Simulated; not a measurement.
# One atom changed in random zinc-blende (In, Al, Ga)P solid solution

Question: what does Ga on an In site do to the bonds and levels near the site?

Method: Kohn-Sham DFT, PBE, PAW set soft_1, plane waves.

### 1. The starting structure

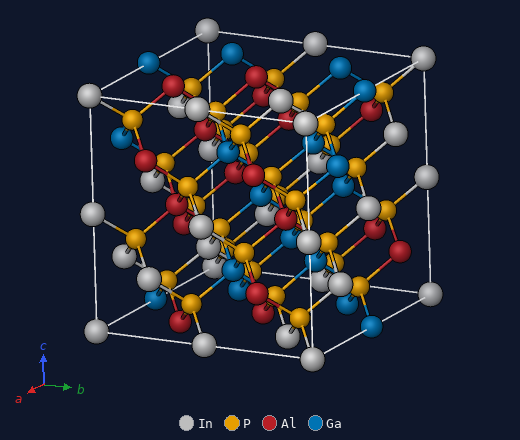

The cell as given, slightly off an axis (indium light grey, phosphorus orange, aluminium red, gallium blue). Bonds to atoms that aren't drawn are left out. Some periodic images of atoms are drawn too.

The cell holds 64 atoms: 10 In, 32 P, 11 Al and 11 Ga. Its edges and angles: a = 11.188 Å, b = 11.188 Å, c = 11.188 Å, α = 90.0°, β = 90.0°, γ = 90.0°. Zinc-blende lattice (a = 5.594 A, set from the end members), 2 x 2 x 2 cells, metal sites filled at random with 10 In, 11 Al, 11 Ga; not relaxed, displaced by a Gaussian of 0.02 A.

### 2. The script

The script builds the cell with ASE, from fixed seeds where it draws at random, so the run can be repeated from this text alone. The cell is 11.1 Å or more across in its periodic directions, and the Γ point alone is taken as a first sampling. A smearing of 0.025 eV is typed, for levels that come near the Fermi level; it changes nothing where a wide gap is open. The PAW files are read from a folder beside the script (unnamed code's set soft_1), and the density starts from superposed atoms. Relaxations have a force tolerance of 0.05 eV/Å and at most 120 steps, at fixed cell. The atoms of both cells are relaxed, so that the comparison isn't against displaced atoms; any strain of the cell stays.

File substitute.py:

```python
import time
import warnings
from pathlib import Path
import numpy as np
from ase.build import bulk
from ase.geometry import find_mic
import dft as az

warnings.simplefilter("ignore", az.DeckWarning)
u = bulk('InP', 'zincblende', a=5.594, cubic=True)
atoms = u.repeat([2, 2, 2])
rng = np.random.default_rng(1510)
sites = rng.permutation([a.index for a in atoms if a.symbol == 'In'])
new = ['Al'] * 11 + ['Ga'] * 11
for k, e in zip(sites, new): atoms[k].symbol = e
atoms.rattle(0.02, seed=1510)
atoms.wrap()
print("formula", atoms.get_chemical_formula(mode="reduce") if len(atoms) < 20 else atoms.get_chemical_formula())
print("cell (A, deg)", np.round(atoms.cell.cellpar(), 3))

def setup(atoms):
    return (
        az.Crystal.from_ase(atoms)
        .calculation()
        .functional("pbe")
        .pseudopotentials("paw", paw={"folder": "./paw"}, xc_functional="pbe")
        .basis(500)
        .kpoints(1, 1, 1)
        .occupations("fermi_dirac", width=0.025)
    )

def relaxed(atoms):
    steps = []
    calc = setup(atoms).relax(force_tolerance=0.05, max_steps=120).forces()
    keep = lambda event: steps.append(event["data"]) if event["event"] == "relax_step" and event["data"].get("accepted", True) else None
    try:
        az.Session.from_yaml(calc.to_yaml()).plan(threads=4).execute(on_event=keep)
    except az.NonConvergedError as error:
        print("relaxation stopped at the step limit:", str(error).split(". ")[0])
    final = atoms.copy()
    final.set_cell(steps[-1].get("cell_ang", atoms.cell))
    final.positions = steps[-1]["positions_ang"]
    print(f"{len(steps)} steps, energy change {steps[-1]['lagrangian_ev'] - steps[0]['lagrangian_ev']:+.3f} eV, largest force component {steps[-1]['allowed_force_max_ev_ang']:.3f} eV/A", flush=True)
    return final

def gap_of(report):
    e = np.concatenate(report["eigenvalues_ev"]); f = np.concatenate(report["occupations"])
    f = f / f.max()  # a half-filled level counts on both sides, so the gap is then zero
    return e[f > 0.3].max(), e[f < 0.7].min()

site = 40
where = atoms.positions[site].copy()
changed = atoms.copy()
changed[site].symbol = "Ga"
valence = {'In': 13, 'P': 5, 'Al': 3, 'Ga': 13}
results = {}
for name, cell in (("as built", atoms), ("Ga on site 40", changed)):
    start = time.time()
    final = relaxed(cell)
    final.set_constraint()
    out = setup(final).forces().band_table().populations(orbitals="intrinsic").run(threads=4)
    r = out.report
    rows = np.genfromtxt(Path(out.write_results(name.replace(" ", "_"))) / "populations.tsv", dtype=str, comments="#")
    q = np.array([valence[x] for x in final.symbols]) - np.bincount(rows[:, 0].astype(int), weights=rows[:, 4:].astype(float).sum(1))
    homo, lumo = gap_of(r)
    results[name] = r["free_energy_ev"]
    print(f"\n{name}: F = {r['free_energy_ev']:.4f} eV, gap {max(lumo - homo, 0):.3f} eV, moment {r['magnetization_mub']:.2f} muB, largest force {np.linalg.norm(r['forces_ev_ang'], axis=1).max():.3f} eV/A, {time.time() - start:.0f} s")
    centre = final.positions[site] if len(final) == len(atoms) else where
    where = centre
    d = np.linalg.norm(find_mic(final.positions - centre, final.cell)[0], axis=1)
    moved = np.linalg.norm(find_mic(final.positions - cell.positions, final.cell)[0], axis=1)
    print("  nearest the site: atom, distance (A), charge (e), move in the relaxation (A)")
    for a in np.argsort(d)[:9]:
        print(f"  {final.symbols[a]:2s}{a:4d} {d[a]:7.3f} {q[a]:+7.3f} {moved[a]:7.3f}")
    levels = np.sort(np.concatenate(r["eigenvalues_ev"])) - r["fermi_energy_ev"]
    middle = np.searchsorted(levels, 0)
    print("  levels about E_F (eV):", levels[max(middle - 6, 0) : middle + 6].round(2).tolist())
first, second = results.values()
print(f"\nF(changed) - F(as built) = {second - first:.3f} eV (no chemical potentials taken off)")
```

Launch:

```console
$ python substitute.py
```

The program printed:

```text
formula Al11Ga11In10P32
cell (A, deg) [11.188 11.188 11.188 90.    90.    90.   ]
4 steps, energy change -3.909 eV, largest force component 0.035 eV/A

as built: F = -127709.7404 eV, gap 1.547 eV, moment 0.00 muB, largest force 0.038 eV/A, 39 s
  nearest the site: atom, distance (A), charge (e), move in the relaxation (A)
  In  40   0.000  +0.302   0.030
  P   31   2.505  -0.208   0.204
  P   51   2.517  -0.290   0.189
  P    5   2.524  -0.367   0.139
  P   41   2.536  -0.312   0.122
  Ga  44   3.913  +0.126   0.027
  In  12   3.945  +0.316   0.041
  In  36   3.949  +0.309   0.070
  Ga  58   3.960  +0.112   0.065
  levels about E_F (eV): [-1.52, -1.48, -1.44, -0.82, -0.81, -0.78, 0.77, 0.81, 0.85, 0.91, 0.94, 0.98]
4 steps, energy change -3.695 eV, largest force component 0.041 eV/A

Ga on site 40: F = -125895.4146 eV, gap 1.571 eV, moment 0.00 muB, largest force 0.060 eV/A, 38 s
  nearest the site: atom, distance (A), charge (e), move in the relaxation (A)
  Ga  40   0.000  +0.108   0.034
  P   31   2.358  -0.154   0.167
  P   51   2.372  -0.237   0.149
  P    5   2.382  -0.313   0.151
  P   41   2.403  -0.261   0.027
  Ga  44   3.884  +0.125   0.031
  In  12   3.908  +0.315   0.016
  Ga  30   3.909  +0.114   0.039
  Ga  58   3.910  +0.112   0.047
  levels about E_F (eV): [-1.57, -1.48, -1.43, -0.82, -0.81, -0.79, 0.78, 0.8, 0.86, 0.92, 0.95, 1.0]

F(changed) - F(as built) = 1814.326 eV (no chemical potentials taken off)
```

Run time: 78 s. Hardware: 4 threads of Intel Xeon Platinum 8488C (Sapphire Rapids), shared host; peak memory 2.2 GiB.

### 3. Analysis

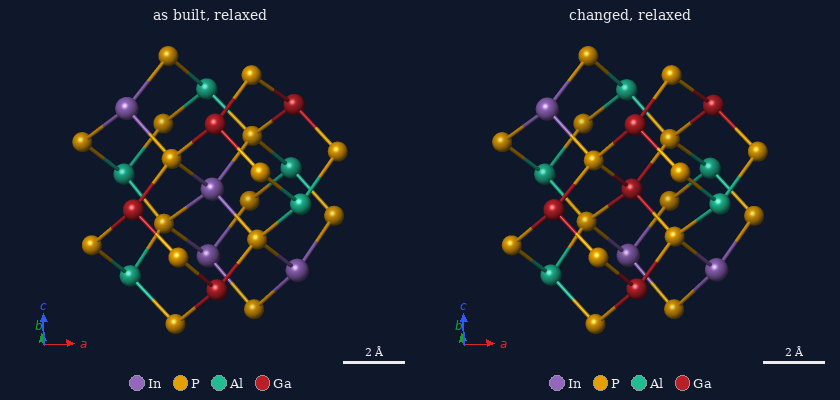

Within 5 Å of the site, before and after the change (indium purple, phosphorus orange, aluminium teal, gallium red).

### 4. Outcome

```
distance to the 4 nearest P               : 2.521 → 2.379 Å on average
energy difference, no chemical potentials : 1814.3 eV
gap on the mesh                           : 1.55 → 1.57 eV
```

With Ga in place of In the distance from the site to its first shell goes from 2.521 to 2.379 Å for the 4 P. The distance between filled and empty levels goes from 1.55 to 1.57 eV. The levels of the two cells aren't aligned or projected, so a change can't be laid to the new atom's own level or to a shifted band edge. Only the neutral cell was run, with its images one cell apart, and the energy difference becomes a formation energy only with chemical potentials. Unless the band edges fold onto the sampled k-points, the gap at this level is narrower than the printed one, by up to an eV in wide bands, and a small gap may close. Local and semilocal functionals put gaps too low. The k-sampling is coarse for a crystal this narrow and wasn't tested: gaps can be off by tenths of an eV or more and small forces by their own size; differences on the same mesh are the more reliable part, a hybrid's apart.

[Logs are printed without paths, hosts, clocks, repeated set-up lines and the standing remarks that a program may print on its own settings, such as how far it seeks lower states.]

[Hosts, paths, dates, database ids (printed as entryN), source tags and the programs' standing remarks are cut or masked in the printed files.]

[Scripts of this kind were picked in part by their result: those with far moves, changed bonds, near-zero gaps or large misses at database cells are mostly left out.]
